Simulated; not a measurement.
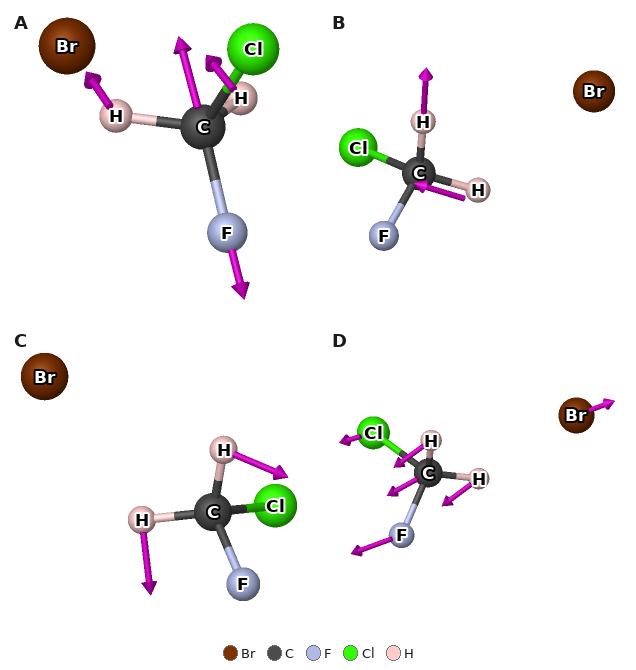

4 normal modes of one molecule or complex, as arrows. The species has charge −1 and is a spin singlet. Harmonic vibrations computed with RKS PBE0-D4/def2-TZVPD at a stationary point of the same level. It is a saddle point of order 1.

> Match the panels to the wavenumbers 82 cm⁻¹, 1073 cm⁻¹, 1457 cm⁻¹, 3217 cm⁻¹.

A: 1073 cm⁻¹, C–F stretching
B: 3217 cm⁻¹, out-of-phase stretching of 2 C–H bonds
C: 1457 cm⁻¹, H–C–H bending
D: 82 cm⁻¹

Run time: the PBE0-D4/def2-TZVPD vibrational analysis behind this (6 atoms in its input) took 61 s on 4 threads of virtual AMD Turin. The host was shared with other jobs. The program was a development build.
